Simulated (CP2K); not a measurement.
# U-wB97X-D4/DZVP-MOLOPT-PBE0-GTH (core potential, admm exchange DEFAULT, admm type ADMMQ, electric field (-0.001, 0, 0) a.u., ngrids 5) run of SiHIF (SMILES F[SiH]I)

Aim: the energy difference between two shapes of SiHIF at U-wB97X-D4/DZVP-MOLOPT-PBE0-GTH (core potential, admm exchange DEFAULT, admm type ADMMQ, electric field (-0.001, 0, 0) a.u., ngrids 5), from 2 runs. Input form: an ASE script.

Program for the calculation: CP2K 2026.2.

2 further runs of the same task are left out: 1 that didn't finish, 1 set aside as unsound or not needed.

## (1) The system as given

SiHIF has 4 atoms, charge 0, and is taken as a doublet. As SMILES, `F[SiH]I`. Geometry: relaxed at GFN2-xTB.

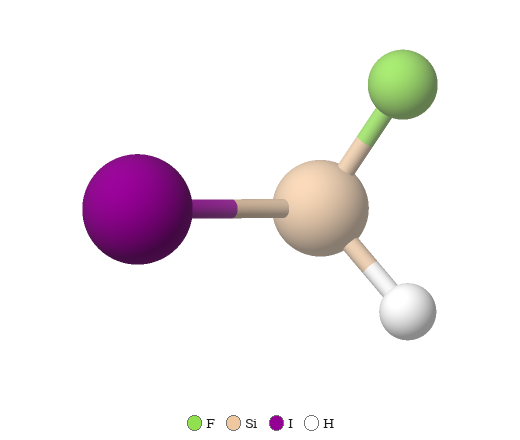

Viewed from a chosen angle; fluorine green, silicon light orange, iodine purple, hydrogen white.

## (2) Energy and forces at U-wB97X-D4/DZVP-MOLOPT-PBE0-GTH (core potential, admm exchange DEFAULT, admm type ADMMQ, electric field (-0.001, 0, 0) a.u., ngrids 5)

run.py

```python
import numpy as np
from ase import Atoms
from ase.calculators.cp2k import CP2K

atoms = Atoms(['F', 'Si', 'I', 'H'],
              positions=[(-1.171340, -0.109080, 1.008440),
                         (-0.336770, -0.228800, -0.364230),
                         (1.970960, -0.757930, 0.291990),
                         (-0.462850, 1.095810, -0.936210)])
atoms.set_cell([10.1, 8.9, 8.9])
atoms.center()
cp2k_input = """
&FORCE_EVAL
  METHOD QS
  &DFT
    BASIS_SET_FILE_NAME BASIS_MOLOPT_UZH
    BASIS_SET_FILE_NAME BASIS_ADMM_UZH
    POTENTIAL_FILE_NAME POTENTIAL_UZH
    CHARGE 0
    MULTIPLICITY 2
    UKS T
    # Quickstep
    &QS
      METHOD GAPW
      EPS_DEFAULT 1.0E-10
    &END QS
    &MGRID
      CUTOFF 280
      REL_CUTOFF 60
      NGRIDS 5
    &END MGRID
    # cluster boundary conditions
    &POISSON
      PERIODIC NONE
      POISSON_SOLVER MULTIPOLE
    &END POISSON
    # SCF settings
    &SCF
      SCF_GUESS ATOMIC
      EPS_SCF 1.0E-07
      MAX_SCF 30
      &OT ON
        MINIMIZER DIIS
        PRECONDITIONER FULL_ALL
      &END OT
      &OUTER_SCF
        EPS_SCF 1.0E-07
        MAX_SCF 8
      &END OUTER_SCF
    &END SCF
    # exchange and correlation
    &XC
      &XC_FUNCTIONAL
        &HYB_GGA_XC_WB97X
        &END HYB_GGA_XC_WB97X
      &END XC_FUNCTIONAL
      # exact exchange
      &HF
        FRACTION 1.0
        &SCREENING
          EPS_SCHWARZ 1.0E-09
          SCREEN_ON_INITIAL_P F
        &END SCREENING
        &INTERACTION_POTENTIAL
          POTENTIAL_TYPE MIX_CL
          SCALE_COULOMB 0.157706
          SCALE_LONGRANGE 0.842294
          OMEGA 0.3
        &END INTERACTION_POTENTIAL
        &MEMORY
          MAX_MEMORY 1050
        &END MEMORY
      &END HF
      &VDW_POTENTIAL
        POTENTIAL_TYPE PAIR_POTENTIAL
        &PAIR_POTENTIAL
          TYPE DFTD4
          REFERENCE_FUNCTIONAL wB97X
        &END PAIR_POTENTIAL
      &END VDW_POTENTIAL
    &END XC
    &AUXILIARY_DENSITY_MATRIX_METHOD
      ADMM_TYPE ADMMQ
      EXCH_CORRECTION_FUNC DEFAULT
    &END AUXILIARY_DENSITY_MATRIX_METHOD
    &EXTERNAL_POTENTIAL
      FUNCTION A*X
      PARAMETERS A
      VALUES 0.001
      UNITS hartree*bohr^-1
    &END EXTERNAL_POTENTIAL
    &PRINT
      &MOMENTS
        PERIODIC F
        REFERENCE COM
        MAX_MOMENT 1
      &END MOMENTS
      &MO_CUBES
        NLUMO 3
        NHOMO -1
        WRITE_CUBE F
      &END MO_CUBES
      &HIRSHFELD OFF
      &END HIRSHFELD
    &END PRINT
  &END DFT
  # atoms, cell and kinds
  &SUBSYS
    &KIND F
      BASIS_SET ORB DZVP-MOLOPT-PBE0-GTH-q7
      BASIS_SET AUX_FIT admm-tzp-q7
      POTENTIAL GTH-PBE0-q7
    &END KIND
    &KIND Si
      BASIS_SET ORB DZVP-MOLOPT-PBE0-GTH-q4
      BASIS_SET AUX_FIT admm-tzp-q4
      POTENTIAL GTH-PBE0-q4
    &END KIND
    &KIND I
      BASIS_SET ORB DZVP-MOLOPT-PBE0-GTH-q7
      BASIS_SET AUX_FIT admm-tzp-q7
      POTENTIAL GTH-PBE0-q7
    &END KIND
    &KIND H
      BASIS_SET ORB DZVP-MOLOPT-PBE0-GTH-q1
      BASIS_SET AUX_FIT admm-tzp-q1
      POTENTIAL GTH-PBE0-q1
    &END KIND
  &END SUBSYS
&END FORCE_EVAL
"""
calculator = CP2K(command="cp2k.psmp -s", label="calc", inp=cp2k_input, basis_set=None, basis_set_file=None, potential_file=None, pseudo_potential=None, xc=None, cutoff=None, max_scf=None, charge=None, uks=False,
            force_eval_method=None, print_level="LOW", poisson_solver=None, stress_tensor=False)
atoms.calc = calculator
e = atoms.get_potential_energy()
f = atoms.get_forces()
print(f"energy = {e:.6f} eV")
print("forces (eV/angstrom):")
for s, v in zip(atoms.get_chemical_symbols(), f):
    print(f"{s:2s} {v[0]:10.5f} {v[1]:10.5f} {v[2]:10.5f}")
```

Launch:

```
OMP_NUM_THREADS=1 python run.py
```

Output:

```text
energy = -1099.498506 eV
forces (eV/angstrom):
F     0.07074   -0.20611   -0.22456
Si    0.27030   -0.39747    0.81160
I     0.06566    0.17466   -0.18109
H     0.16509    0.45136   -0.37891
```

calc.out:

```text
CP2K| version string:                                       CP2K version 2026.2
 CP2K| Input file name                                                  calc.inp

 GLOBAL| Basis set file name                                    BASIS_MOLOPT_UZH
 GLOBAL| Potential file name                                       POTENTIAL_UZH
 GLOBAL| Coordinate file name                                      __STD_INPUT__
 GLOBAL| Method name                                                        CP2K
 GLOBAL| Project name                                                       calc
 GLOBAL| Run type                                                   ENERGY_FORCE
 GLOBAL| FFT library                                                       FFTW3
 GLOBAL| Diagonalization library                                       ScaLAPACK
 GLOBAL| Global print level                                                  LOW
 GLOBAL| Total number of message passing processes                             1
 GLOBAL| Number of threads for this process                                    1
 GLOBAL| CPU model name                                                  UNKNOWN

 GENERATE|  Preliminary Number of Bonds generated:                             0
 GENERATE|  Achieved consistency in connectivity generation.

 TOTAL NUMBERS AND MAXIMUM NUMBERS

[... 72 lines left out ...]
  Decoupling Energy:                                               0.0016457885
[... 7 lines left out ...]
  Decoupling Energy:                                               0.0006804613
[... 7 lines left out ...]
  Decoupling Energy:                                               0.0007042590
[... 7 lines left out ...]
  Decoupling Energy:                                               0.0007056747
[... 7 lines left out ...]
  Decoupling Energy:                                               0.0007057061
[... 17 lines left out ...]
  Core Hamiltonian energy:                                     25.99950364306537
[... 3 lines left out ...]
  Dispersion energy:                                           -0.01433733854273
[... 17 lines left out ...]
  Dipoles are based on the traditional operator.
[... 31 lines left out ...]
  Decoupling Energy:                                               0.0007057030
[... 27 lines left out ...]
 -------------------------------------------------------------------------------
```

Wall time 2.3 min (1 thread of Arm Neoverse V1, shared host); peak memory 0.69 GiB.

## (3) The distorted shape

job.py

```python
import numpy as np
from ase import Atoms
from ase.calculators.cp2k import CP2K

atoms = Atoms(['F', 'Si', 'I', 'H'],
              positions=[(-1.174444, -0.108574, 1.025824),
                         (-0.321067, -0.199802, -0.365561),
                         (1.970504, -0.776873, 0.292497),
                         (-0.441892, 1.061377, -0.953942)])
atoms.set_cell([10.1, 8.8, 9.0])
atoms.center()
cp2k_input = """
&FORCE_EVAL
  METHOD Quickstep
  &DFT
    BASIS_SET_FILE_NAME BASIS_MOLOPT_UZH
    BASIS_SET_FILE_NAME BASIS_ADMM_UZH
    POTENTIAL_FILE_NAME POTENTIAL_UZH
    MULTIPLICITY 2
    UKS T
    ! Quickstep
    &QS
      METHOD GAPW
      EPS_DEFAULT 1.0E-10
    &END QS
    &MGRID
      CUTOFF 280
      REL_CUTOFF 60
      NGRIDS 5
    &END MGRID
    ! isolated system
    &POISSON
      PERIODIC NONE
      POISSON_SOLVER MULTIPOLE
    &END POISSON
    &SCF
      SCF_GUESS ATOMIC
      EPS_SCF 1.0E-07
      MAX_SCF 30
      &OT
        MINIMIZER DIIS
        PRECONDITIONER FULL_ALL
      &END OT
      &OUTER_SCF
        EPS_SCF 1.0E-07
        MAX_SCF 8
      &END OUTER_SCF
    &END SCF
    &XC
      &XC_FUNCTIONAL
        &HYB_GGA_XC_WB97X
        &END HYB_GGA_XC_WB97X
      &END XC_FUNCTIONAL
      ! exact exchange
      &HF
        FRACTION 1.0
        &SCREENING
          EPS_SCHWARZ 1.0E-09
        &END SCREENING
        &INTERACTION_POTENTIAL
          POTENTIAL_TYPE MIX_CL
          SCALE_COULOMB 0.157706
          SCALE_LONGRANGE 0.842294
          OMEGA 0.3
        &END INTERACTION_POTENTIAL
        &MEMORY
          MAX_MEMORY 1050
        &END MEMORY
      &END HF
      &VDW_POTENTIAL
        POTENTIAL_TYPE PAIR_POTENTIAL
        &PAIR_POTENTIAL
          TYPE DFTD4
          REFERENCE_FUNCTIONAL wB97X
        &END PAIR_POTENTIAL
      &END VDW_POTENTIAL
    &END XC
    &AUXILIARY_DENSITY_MATRIX_METHOD
      ADMM_TYPE ADMMQ
      EXCH_CORRECTION_FUNC DEFAULT
    &END AUXILIARY_DENSITY_MATRIX_METHOD
    &EXTERNAL_POTENTIAL
      FUNCTION A*X
      PARAMETERS A
      VALUES 0.001
      UNITS hartree*bohr^-1
    &END EXTERNAL_POTENTIAL
    &PRINT
      &MOMENTS
        PERIODIC F
        REFERENCE COM
        MAX_MOMENT 1
      &END MOMENTS
      &MO_CUBES
        NLUMO 3
        NHOMO -1
        WRITE_CUBE F
      &END MO_CUBES
      &HIRSHFELD OFF
      &END HIRSHFELD
    &END PRINT
  &END DFT
  &SUBSYS
    &KIND F
      BASIS_SET ORB DZVP-MOLOPT-PBE0-GTH-q7
      BASIS_SET AUX_FIT admm-tzp-q7
      POTENTIAL GTH-PBE0-q7
    &END KIND
    &KIND Si
      BASIS_SET ORB DZVP-MOLOPT-PBE0-GTH-q4
      BASIS_SET AUX_FIT admm-tzp-q4
      POTENTIAL GTH-PBE0-q4
    &END KIND
    &KIND I
      BASIS_SET ORB DZVP-MOLOPT-PBE0-GTH-q7
      BASIS_SET AUX_FIT admm-tzp-q7
      POTENTIAL GTH-PBE0-q7
    &END KIND
    &KIND H
      BASIS_SET ORB DZVP-MOLOPT-PBE0-GTH-q1
      BASIS_SET AUX_FIT admm-tzp-q1
      POTENTIAL GTH-PBE0-q1
    &END KIND
  &END SUBSYS
&END FORCE_EVAL
"""
calc = CP2K(command="cp2k.psmp -s", label="mol", inp=cp2k_input, basis_set=None, basis_set_file=None, potential_file=None, pseudo_potential=None, xc=None, cutoff=None, max_scf=None, charge=None, uks=False,
            force_eval_method=None, print_level="LOW", poisson_solver=None, stress_tensor=False)
atoms.calc = calc
e = atoms.get_potential_energy()
f = atoms.get_forces()
print(f"energy = {e:.6f} eV")
print("forces (eV/angstrom):")
for s, v in zip(atoms.get_chemical_symbols(), f):
    print(f"{s:2s} {v[0]:10.5f} {v[1]:10.5f} {v[2]:10.5f}")
```

Launch:

```
OMP_NUM_THREADS=1 python job.py
```

Output:

```text
energy = -1099.434152 eV
forces (eV/angstrom):
F     0.44680   -0.08539   -0.84519
Si   -0.00656   -1.69139    1.77850
I     0.06013    0.25324   -0.19066
H     0.06120    1.57837   -0.74575
```

mol.out:

```text
CP2K| version string:                                       CP2K version 2026.2
 CP2K| Input file name                                                   mol.inp

 GLOBAL| Basis set file name                                    BASIS_MOLOPT_UZH
 GLOBAL| Potential file name                                       POTENTIAL_UZH
 GLOBAL| Coordinate file name                                      __STD_INPUT__
 GLOBAL| Method name                                                        CP2K
 GLOBAL| Project name                                                        mol
 GLOBAL| Run type                                                   ENERGY_FORCE
 GLOBAL| FFT library                                                       FFTW3
 GLOBAL| Diagonalization library                                       ScaLAPACK
 GLOBAL| Global print level                                                  LOW
 GLOBAL| Total number of message passing processes                             1
 GLOBAL| Number of threads for this process                                    1
 GLOBAL| CPU model name                                                  UNKNOWN

 GENERATE|  Preliminary Number of Bonds generated:                             0
 GENERATE|  Achieved consistency in connectivity generation.

 TOTAL NUMBERS AND MAXIMUM NUMBERS

[... 74 lines left out ...]
  Decoupling Energy:                                               0.0011585350
[... 7 lines left out ...]
  Decoupling Energy:                                               0.0006830616
[... 7 lines left out ...]
  Decoupling Energy:                                               0.0007050555
[... 7 lines left out ...]
  Decoupling Energy:                                               0.0007062592
[... 7 lines left out ...]
  Decoupling Energy:                                               0.0007063021
[... 17 lines left out ...]
  Core Hamiltonian energy:                                     25.99321843643290
[... 3 lines left out ...]
  Dispersion energy:                                           -0.01434955743881
[... 17 lines left out ...]
  Dipoles are based on the traditional operator.
[... 31 lines left out ...]
  Decoupling Energy:                                               0.0007063020
[... 27 lines left out ...]
 -------------------------------------------------------------------------------
```

Wall time 2.6 min (1 thread of Arm Neoverse V1, shared host); peak memory 0.73 GiB.

## (4) Summary of results

Level: U-wB97X-D4/DZVP-MOLOPT-PBE0-GTH (core potential, admm exchange DEFAULT, admm type ADMMQ, electric field (-0.001, 0, 0) a.u., ngrids 5).

| quantity | value |
| --- | --- |
| first shape: total energy | -40.40583 Eh |
| first shape: dipole moment | 1.80 D |
| first shape: dispersion energy | -37.64 kJ/mol |
| first shape: ⟨S²⟩ | 0.753 |
| distorted shape: total energy | -40.40346 Eh |
| distorted shape: dipole moment | 1.87 D |
| distorted shape: dispersion energy | -37.67 kJ/mol |
| distorted shape: ⟨S²⟩ | 0.753 |
| energy change with the atoms displaced | 0.064 eV |

**Reading.** With the atoms displaced the energy rises by 0.06 eV (1.5 kcal/mol). The first shape isn't relaxed at this level, so the change isn't measured from a minimum.
